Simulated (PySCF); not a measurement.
**Run report: CH2F3OSi (charge −1), NMR shielding calculation**

- system: CH2F3OSi, charge −1, SMILES O[SiH-]C(F)(F)F
- method: GIAO PBE0/pcSseg-1 NMR shielding, non-relativistic, gas phase (PySCF 2.14.0)

The geometry comes from this level: GFN2-xTB, MD frame at 250 fs, 600 K. It belongs to a series of runs on one base structure; here: MD frame at 250 fs, 600 K. Figures and captions count atoms from 1; the log counts them from 0 in places.

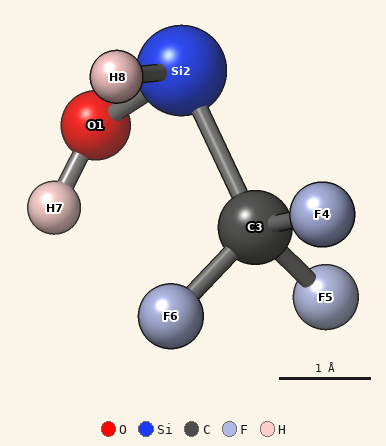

**Figure 1.** The structure (ball-and-stick view, seen at a tilt; atoms are numbered from 1 in the order of the input).

Input
```
{"job": {"kind": "nmr", "xc": "PBE0", "basis": "pcSseg-1", "pop": false}, "charge": -1, "multiplicity": 1}
O      1.699800    -0.635600    -0.101400
Si     0.818800     0.639600     0.434400
C     -0.944800    -0.273200     0.306300
F     -1.937700     0.605500     0.535500
F     -1.253300    -1.452800     1.066800
F     -1.245800    -0.757400    -0.984100
H      1.328500    -1.217800    -0.871900
H      0.389600     1.441500    -0.710400
```

The first line tells a small driver script what to run in PySCF; the rest is the geometry in Å.

Machine: 1 CPU thread, shared host.

Launched with:
```bash
OMP_NUM_THREADS=1 python <driver script> task.json out
```

The program's output
```
coarse grid: 8296 points
cycle   1  E = -702.7457299922  dE =  5.731e-01  |g| = 1.100e+00  |ddm| = 2.543e+00
cycle   2  E = -702.4150642798  dE =  3.307e-01  |g| = 1.779e+00  |ddm| = 1.914e+00
cycle   3  E = -702.9559686804  dE = -5.409e-01  |g| = 1.037e-01  |ddm| = 1.329e+00
cycle   4  E = -702.9578506195  dE = -1.882e-03  |g| = 6.114e-02  |ddm| = 1.622e-01
cycle   5  E = -702.9583956259  dE = -5.450e-04  |g| = 1.641e-02  |ddm| = 4.394e-02
cycle   6  E = -702.9584456005  dE = -4.997e-05  |g| = 2.634e-03  |ddm| = 1.752e-02
cycle   7  E = -702.9584467557  dE = -1.155e-06  |g| = 4.660e-04  |ddm| = 3.162e-03
final grid: 79904 points
cycle   8  E = -703.0225757176  dE = -3.446e-05  |g| = 8.285e-03  |ddm| = 1.627e-02
cycle   9  E = -703.0225597231  dE =  1.599e-05  |g| = 1.284e-02  |ddm| = 1.206e-02
cycle  10  E = -703.0225875765  dE = -2.785e-05  |g| = 4.652e-04  |ddm| = 7.814e-03
cycle  11  E = -703.0225875996  dE = -2.309e-08  |g| = 3.322e-04  |ddm| = 8.182e-04
cycle  12  E = -703.0225876178  dE = -1.819e-08  |g| = 6.900e-05  |ddm| = 2.688e-04
cycle  13  E = -703.0225876185  dE = -6.628e-10  |g| = 1.180e-05  |ddm| = 5.622e-05
```

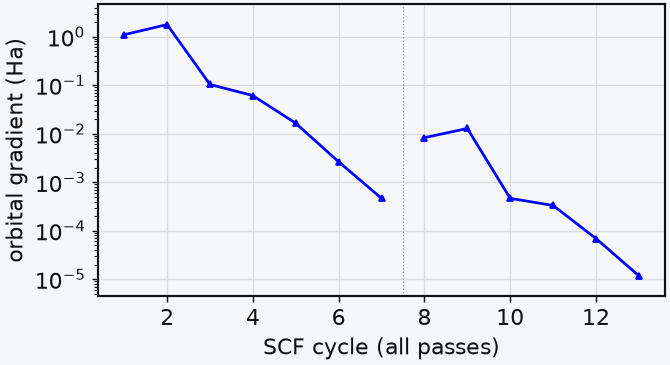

**Figure 2.** Convergence of the self-consistent field: orbital gradient against the SCF cycle. The dotted line marks the change from a coarse to the final integration grid. The first 7 cycles use a coarse grid, the final grid takes over at cycle 8, and the field converges after 13 cycles in all.

```
converged SCF energy = -703.0225876185

GIAO shielding tensors (ppm)
atom      isotropic    diamagn.    paramagn.     s11        s22        s33       span
  0 O      306.302     388.867     -82.564    228.028    312.865    378.013    149.985
  1 Si     335.891     876.840    -540.949    144.687    369.173    493.813    349.127
  2 C       19.255     247.036    -227.781    -28.259     30.625     55.398     83.658
  3 F      257.114     475.183    -218.069    158.093    291.404    321.844    163.751
  4 F      228.731     476.690    -247.959     99.769    227.816    358.610    258.841
  5 F      234.249     478.653    -244.404     80.642    254.440    367.665    287.023
  6 H       28.952      29.236      -0.284     20.162     27.786     38.907     18.745
  7 H       25.748      31.180      -5.432     22.632     25.768     28.844      6.212
```

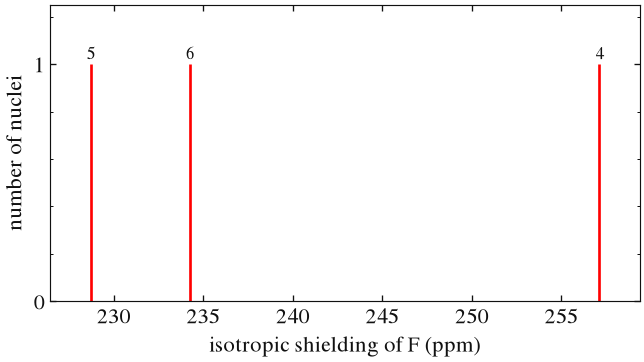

**Figure 3.** Isotropic shieldings of the fluorine nuclei in this fixed geometry, labelled by atom number; shielding grows to the right, so chemical shift grows to the left. The least shielded is F5 (228.7 ppm), the most shielded F4 (257.1 ppm).

Key numbers

```tsv
quantity	value
outcome	converged
total energy	−703.022588 hartree
HOMO	−0.10 eV
LUMO	5.16 eV
isotropic shielding, O	306.3 ppm
isotropic shielding, Si	335.9 ppm
isotropic shielding, C	19.3 ppm
isotropic shielding, F	228.7 to 257.1 ppm
isotropic shielding, H	25.7 to 29.0 ppm
wall time	16 s
peak memory	0.53 GiB
```

Hardware used: one thread of Intel Xeon at 2.5 GHz. The machine was shared with other jobs.
